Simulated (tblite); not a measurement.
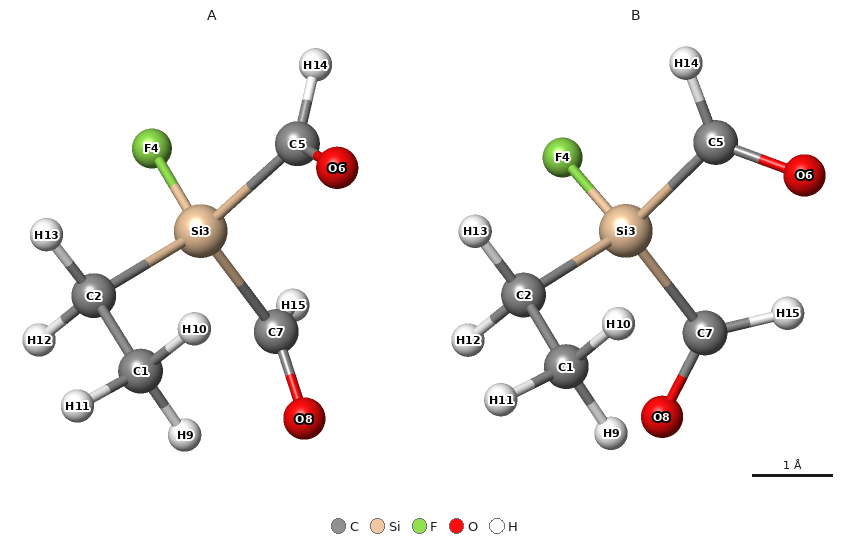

Two geometries of C₄H₇FO₂Si, drawn at one scale. One is the start of a relaxation, the other its converged end. Style: ball-and-stick. Shown from a free direction.

These are results of tblite, GFN2-xTB geometry optimisation, gas phase, not measurements. 

**Which one is relaxed?**

Structure A is the relaxed one. The largest move after the best rigid fit is that of H15, 1.25 Å. Largest moves by element: H 1.25 Å, O 1.03 Å, F 0.20 Å, C 0.11 Å, Si 0.09 Å. Some distances before and after: Si3–C5 1.877 → 1.924 Å, Si3–F4 1.595 → 1.629 Å, C5–O6 1.233 → 1.203 Å, C1–C2 1.505 → 1.532 Å. Among the angles between lasting bonds that change: F4–Si3–C7 109.7° → 102.9°, Si3–C5–O6 119.0° → 125.2°, C2–Si3–F4 107.0° → 112.5°. Groups turn about Si3–C7 by about 75°, Si3–C5 by about 55°. Over 105 geometry steps the energy falls by 27.4 kJ/mol. The run took 1.1 s on 1 thread of Arm Neoverse N1, with other jobs on the host.
